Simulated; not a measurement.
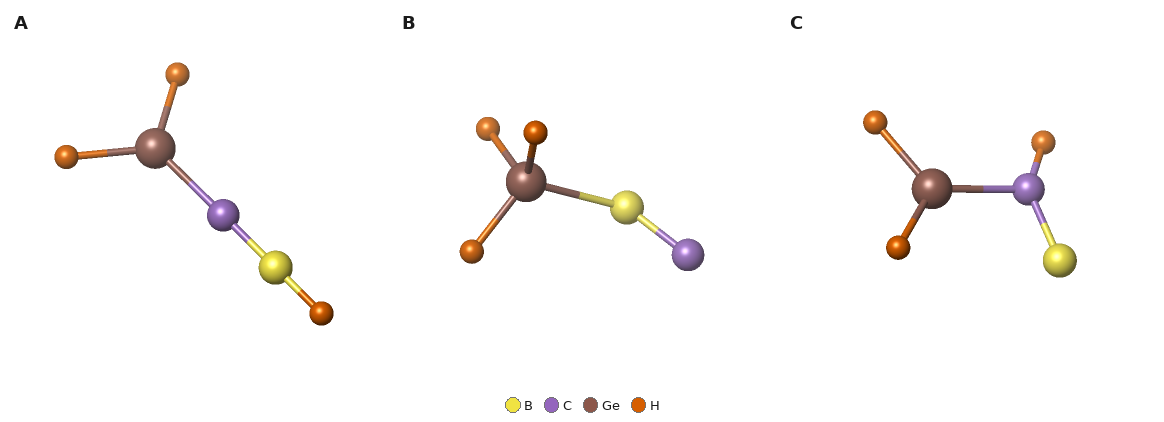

3 stationary structures of one formula. Geometries: PBE-D4/def2-SVP. Electronic energies: PBE-D4/def2-SVP, without zero-point energy. No frequency run is at hand to confirm each as a minimum.

**Which structure is the most stable?**

A is lowest; C lies 31.7 kcal/mol above it (Cs), B lies 98.0 kcal/mol above it (Cs).

Time and hardware: 3 timed runs behind this (inputs of 6 atoms) needed 6.5 to 15 s of wall time each, on 2 threads of Arm Neoverse V1. The hosts were shared with other jobs. The program was a development build.
